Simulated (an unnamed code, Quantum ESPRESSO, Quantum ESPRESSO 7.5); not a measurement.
# Ballistic transmission: B chain with one atom pushed 1.0 Å aside at constant bond length

Aim: the zero-bias transmission with pwcond for this junction: B chain with one atom pushed 1.0 Å aside at constant bond length.

Main program and level: Quantum ESPRESSO 7.5; plane-wave DFT, PBE, GBRV ultrasoft pseudopotentials (cross-check by the unnamed code with PAW datasets).

## Step 1: Starting point

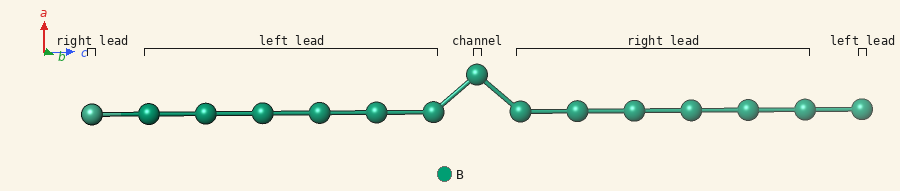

The cell as given, from the side, with the c axis across the page (boron teal). Some periodic images of atoms are drawn too.

The cell holds 13 atoms: 13 B. Its edges and angles: a = 7.500 Å, b = 7.500 Å, c = 19.419 Å, α = 90.0°, β = 90.0°, γ = 90.0°. Regions: left lead, 6 atoms (6 B); channel, 1 atom (1 B); right lead, 6 atoms (6 B). Vacuum lies along a and b. The structure is stacked along c, and the current runs across the ab planes.

## Step 2: Ground state

One periodic cell holds a stretch of lead, the junction and more lead; the atoms stay as built.

scf.in

```
&control
  prefix = 'scf'
  outdir = './out'
  pseudo_dir = './pseudo'
  calculation = 'scf'
  tprnfor = .true.
/
&system
  ibrav = 0
  nat = 13
  ntyp = 1
  ecutwfc = 34
  ecutrho = 170
  occupations = 'smearing'
  smearing = 'mv'
  degauss = 0.01
/
&electrons
  conv_thr = 1e-07
  mixing_beta = 0.25
  electron_maxstep = 120
  mixing_mode = 'local-TF'
/
ATOMIC_SPECIES
  B   10.8100  b_pbe_v1.4.uspp.F.UPF
CELL_PARAMETERS angstrom
  7.50000000000000 0.00000000000000 0.00000000000000
  0.00000000000000 7.50000000000000 0.00000000000000
  0.00000000000000 0.00000000000000 19.41854385646540
ATOMIC_POSITIONS crystal
  B   0.500000000000 0.500000000000 0.000000000000
  B   0.500000000000 0.500000000000 0.079820609179
  B   0.500000000000 0.500000000000 0.159641218359
  B   0.500000000000 0.500000000000 0.239461827538
  B   0.500000000000 0.500000000000 0.319282436718
  B   0.500000000000 0.500000000000 0.399103045897
  B   0.633333333000 0.500000000000 0.460089695410
  B   0.500000000000 0.500000000000 0.521076344924
  B   0.500000000000 0.500000000000 0.600896954103
  B   0.500000000000 0.500000000000 0.680717563282
  B   0.500000000000 0.500000000000 0.760538172462
  B   0.500000000000 0.500000000000 0.840358781641
  B   0.500000000000 0.500000000000 0.920179390821
K_POINTS automatic
  1 1 3 0 0 0
```

Started as:

```sh
$ OMP_NUM_THREADS=1 mpirun -n 2 pw.x -nk 1 -in scf.in > scf.out
```

The program printed:

```text
Program PWSCF v.7.5 starts
[citation notice left out]

     Parallel version (MPI & OpenMP), running on       2 processor cores
     Number of MPI processes:                 2
     Threads/MPI process:                     1

     MPI processes distributed on     1 nodes
[...]
Current dimensions of program PWSCF are:
     Max number of different atomic species (ntypx) = 10
     Max number of k-points (npk) =  40000
     Max angular momentum in pseudopotentials (lmaxx) =  4
     Message from routine setup:
     using ibrav=0 with symmetry is DISCOURAGED, use correct ibrav instead

     R & G space division:  proc/nbgrp/npool/nimage =       2
     Subspace diagonalization in iterative solution of the eigenvalue problem:
     a serial algorithm will be used

     Parallelization info
     --------------------
     sticks:   dense  smooth     PW     G-vecs:    dense   smooth      PW
     Min        1354    1088    276               137972    98642   12724
     Max        1355    1089    277               137985    98647   12729
     Sum        2709    2177    553               275957   197289   25453

     Using Slab Decomposition

     bravais-lattice index     =            0
     lattice parameter (alat)  =      14.1729  a.u.
     unit-cell volume          =    7371.1592 (a.u.)^3
     number of atoms/cell      =           13
     number of atomic types    =            1
     number of electrons       =        39.00
     number of Kohn-Sham states=           24
     kinetic-energy cutoff     =      34.0000  Ry
     charge density cutoff     =     170.0000  Ry
     scf convergence threshold =      1.0E-07
     mixing beta               =       0.2500
     number of iterations used =            8  local-TF  mixing
     Exchange-correlation=  SLA  PW   PBX  PBC
                           (   1   4   3   4   0   0   0)

     celldm(1)=  14.172946  celldm(2)=   0.000000  celldm(3)=   0.000000
     celldm(4)=   0.000000  celldm(5)=   0.000000  celldm(6)=   0.000000

     crystal axes: (cart. coord. in units of alat)
               a(1) = (   1.000000   0.000000   0.000000 )
               a(2) = (   0.000000   1.000000   0.000000 )
               a(3) = (   0.000000   0.000000   2.589139 )

     reciprocal axes: (cart. coord. in units 2 pi/alat)
               b(1) = (  1.000000  0.000000  0.000000 )
               b(2) = (  0.000000  1.000000  0.000000 )
               b(3) = (  0.000000  0.000000  0.386229 )

     PseudoPot. # 1 for B  read from file:
     ./pseudo/b_pbe_v1.4.uspp.F.UPF
     Pseudo is Ultrasoft + core correction, Zval =  3.0
     Generated by new atomic code, or converted to UPF format
     Using radial grid of  781 points,  4 beta functions with:
                l(1) =   0
                l(2) =   0
                l(3) =   1
                l(4) =   1
     Q(r) pseudized with  8 coefficients,  rinner =    1.100   1.100   1.100

     atomic species   valence    mass     pseudopotential
     B                 3.00    10.81000     B ( 1.00)

      2 Sym. Ops. (no inversion) found

   Cartesian axes

     site n.     atom                  positions (alat units)
         1        B      tau(   1) = (   0.5000000   0.5000000   0.0000000  )
         2        B      tau(   2) = (   0.5000000   0.5000000   0.2066667  )
         3        B      tau(   3) = (   0.5000000   0.5000000   0.4133333  )
         4        B      tau(   4) = (   0.5000000   0.5000000   0.6200000  )
         5        B      tau(   5) = (   0.5000000   0.5000000   0.8266667  )
         6        B      tau(   6) = (   0.5000000   0.5000000   1.0333333  )
         7        B      tau(   7) = (   0.6333333   0.5000000   1.1912363  )
         8        B      tau(   8) = (   0.5000000   0.5000000   1.3491392  )
         9        B      tau(   9) = (   0.5000000   0.5000000   1.5558058  )
        10        B      tau(  10) = (   0.5000000   0.5000000   1.7624725  )
        11        B      tau(  11) = (   0.5000000   0.5000000   1.9691392  )
        12        B      tau(  12) = (   0.5000000   0.5000000   2.1758058  )
        13        B      tau(  13) = (   0.5000000   0.5000000   2.3824725  )

     number of k points=     2  Marzari-Vanderbilt smearing, width (Ry)=  0.0100
                       cart. coord. in units 2pi/alat
        k(    1) = (   0.0000000   0.0000000   0.0000000), wk =   0.6666667
        k(    2) = (   0.0000000   0.0000000   0.1287429), wk =   1.3333333

     Dense  grid:   275957 G-vectors     FFT dimensions: (  60,  60, 160)

     Smooth grid:   197289 G-vectors     FFT dimensions: (  54,  54, 144)

     Estimated max dynamical RAM per process >     279.77 MB

     Estimated total dynamical RAM >     559.53 MB

     Initial potential from superposition of free atoms

     starting charge      38.9963, renormalised to      39.0000

     negative rho (up, down):  2.706E-07 0.000E+00
     Starting wfcs are   52 randomized atomic wfcs

     total cpu time spent up to now is        1.1 secs

     per-process dynamical memory:   111.4 Mb

     Self-consistent Calculation

     iteration #  1     ecut=    34.00 Ry     beta= 0.25
     Davidson diagonalization with overlap
     ethr =  1.00E-02,  avg # of iterations =  2.0

     total cpu time spent up to now is        3.2 secs

     total energy              =     -81.90937574 Ry
     estimated scf accuracy    <       1.73086995 Ry

     iteration #  2     ecut=    34.00 Ry     beta= 0.25
[...]
total energy              =     -81.21355107 Ry
     estimated scf accuracy    <       1.27368846 Ry

     iteration #  3     ecut=    34.00 Ry     beta= 0.25
[...]
total energy              =     -81.42817619 Ry
     estimated scf accuracy    <       0.12334456 Ry

     iteration #  4     ecut=    34.00 Ry     beta= 0.25
[...]
total energy              =     -81.42266008 Ry
     estimated scf accuracy    <       0.09624526 Ry

     iteration #  5     ecut=    34.00 Ry     beta= 0.25
[...]
total energy              =     -81.41378440 Ry
     estimated scf accuracy    <       0.05405100 Ry

     iteration #  6     ecut=    34.00 Ry     beta= 0.25
[...]
total energy              =     -81.40564293 Ry
     estimated scf accuracy    <       0.03050836 Ry

     iteration #  7     ecut=    34.00 Ry     beta= 0.25
[...]
total energy              =     -81.40409677 Ry
     estimated scf accuracy    <       0.01220349 Ry

     iteration #  8     ecut=    34.00 Ry     beta= 0.25
[...]
negative rho (up, down):  2.594E-05 0.000E+00

[...]
total energy              =     -81.40521011 Ry
     estimated scf accuracy    <       0.00314530 Ry

     iteration #  9     ecut=    34.00 Ry     beta= 0.25
[...]
negative rho (up, down):  3.053E-04 0.000E+00

[...]
total energy              =     -81.40613934 Ry
     estimated scf accuracy    <       0.00146983 Ry

     iteration # 10     ecut=    34.00 Ry     beta= 0.25
[...]
negative rho (up, down):  4.810E-07 0.000E+00

[...]
total energy              =     -81.40642509 Ry
     estimated scf accuracy    <       0.00035131 Ry

     iteration # 11     ecut=    34.00 Ry     beta= 0.25
[...]
negative rho (up, down):  5.885E-06 0.000E+00

[...]
total energy              =     -81.40649865 Ry
     estimated scf accuracy    <       0.00016347 Ry

     iteration # 12     ecut=    34.00 Ry     beta= 0.25
[...]
negative rho (up, down):  3.584E-06 0.000E+00

[...]
total energy              =     -81.40653492 Ry
     estimated scf accuracy    <       0.00001057 Ry

     iteration # 13     ecut=    34.00 Ry     beta= 0.25
[...]
negative rho (up, down):  3.398E-05 0.000E+00

[...]
total energy              =     -81.40654235 Ry
     estimated scf accuracy    <       0.00000518 Ry

     iteration # 14     ecut=    34.00 Ry     beta= 0.25
[...]
negative rho (up, down):  8.585E-07 0.000E+00

[...]
total energy              =     -81.40654334 Ry
     estimated scf accuracy    <       0.00000455 Ry

     iteration # 15     ecut=    34.00 Ry     beta= 0.25
[...]
negative rho (up, down):  1.912E-05 0.000E+00

[...]
total energy              =     -81.40654333 Ry
     estimated scf accuracy    <       0.00000162 Ry

     iteration # 16     ecut=    34.00 Ry     beta= 0.25
[...]
negative rho (up, down):  2.764E-05 0.000E+00

[...]
total energy              =     -81.40654356 Ry
     estimated scf accuracy    <       0.00000011 Ry

     iteration # 17     ecut=    34.00 Ry     beta= 0.25
[...]
negative rho (up, down):  9.172E-06 0.000E+00

[...]
total energy              =     -81.40654376 Ry
     estimated scf accuracy    <       0.00000011 Ry

     iteration # 18     ecut=    34.00 Ry     beta= 0.25
[...]
negative rho (up, down):  1.899E-06 0.000E+00

[...]
End of self-consistent calculation

          k = 0.0000 0.0000 0.0000 ( 24629 PWs)   bands (ev):

   -13.0883 -12.4651 -12.4003 -11.8675 -11.6844 -10.7289 -10.5757  -9.3388
    -9.2230  -8.0955  -7.7449  -7.1462  -5.9492  -5.7684  -5.5198  -5.2107
    -5.1151  -5.0492  -4.8450  -4.2233  -4.0149  -3.9259  -3.6002  -2.5880

          k = 0.0000 0.0000 0.1287 ( 24732 PWs)   bands (ev):

   -13.0879 -12.5201 -12.2744 -12.0607 -11.4535 -11.0478 -10.2172  -9.7475
    -8.8221  -8.3555  -7.5787  -7.1943  -5.9498  -5.7638  -5.4984  -5.2670
    -5.2329  -4.7953  -4.7895  -4.4258  -4.3106  -3.4882  -3.4378  -2.8136

     the Fermi energy is    -4.3852 ev

!    total energy              =     -81.40654385 Ry
     estimated scf accuracy    <       0.00000006 Ry
     smearing contrib. (-TS)   =      -0.00322144 Ry
     internal energy E=F+TS    =     -81.40332241 Ry

     The total energy is F=E-TS. E is the sum of the following terms:
     one-electron contribution =    -126.30033531 Ry
     hartree contribution      =      68.33636391 Ry
     xc contribution           =     -36.21958915 Ry
     ewald contribution        =      12.78023814 Ry

     convergence has been achieved in  18 iterations

     negative rho (up, down):  1.899E-06 0.000E+00

     Forces acting on atoms (cartesian axes, Ry/au):

     atom    1 type  1   force =     0.00016536    0.00000000    0.00316899
     atom    2 type  1   force =    -0.00030048    0.00000000    0.00706340
     atom    3 type  1   force =    -0.00099823    0.00000000    0.00080734
     atom    4 type  1   force =     0.00874844    0.00000000   -0.02265231
     atom    5 type  1   force =    -0.03342061    0.00000000    0.00913631
     atom    6 type  1   force =     0.04671362    0.00000000    0.02136525
     atom    7 type  1   force =    -0.04182796    0.00000000   -0.00009998
     atom    8 type  1   force =     0.04672700    0.00000000   -0.02120349
     atom    9 type  1   force =    -0.03342282    0.00000000   -0.00888337
     atom   10 type  1   force =     0.00874822    0.00000000    0.02270108
     atom   11 type  1   force =    -0.00099772    0.00000000   -0.00113366
     atom   12 type  1   force =    -0.00030011    0.00000000   -0.00728010
     atom   13 type  1   force =     0.00016528    0.00000000   -0.00298946

     Total force =     0.103563     Total SCF correction =     0.000195

[...]
=------------------------------------------------------------------------------=
   JOB DONE.
=------------------------------------------------------------------------------=
```

Wall time 32 s (2 MPI ranks of Arm Neoverse V2, shared host); peak memory 0.54 GiB.

This step gave:

* free energy: -1107.5925 eV
* Fermi energy: -4.385 eV

The program's own clock; routines nest. Time by routine:

| routine | wall time (s) | calls |
| --- | --- | --- |
| PWSCF | 31.2 | 1 |
| electrons | 29.53 | 1 |
| c_bands | 14.18 | 18 |
| cegterg | 13.78 | 36 |
| h_psi | 11.68 | 122 |
| fftw | 10.87 | 5146 |
| vloc_psi | 9.7 | 122 |
| mix_rho | 7.84 | 18 |
| ffts | 4.84 | 1628 |
| sum_band | 4.27 | 18 |
| newd | 1.72 | 19 |
| v_of_rho | 1.56 | 19 |
| calbec | 1.43 | 166 |
| init_run | 1.07 | 1 |

The run needed 18 iterations to bring the estimated error under 1e-07 Ry; the largest force on any atom, held or free, is 1.32 eV/Å.

(Continued in part 2 of 4.)

[Logs are printed without paths, hosts, clocks, repeated set-up lines and the standing remarks that a program may print on its own settings, such as how far it seeks lower states.]

[Hosts, paths, dates, database ids (printed as entryN), source tags and the programs' standing remarks are cut or masked in the printed files.]

[Maps of the electrostatic potential energy from the unnamed code leave out the sawtooth potential of an applied field or a dipole correction, so their vacuum need not be flat; planar profiles and work functions include it.]
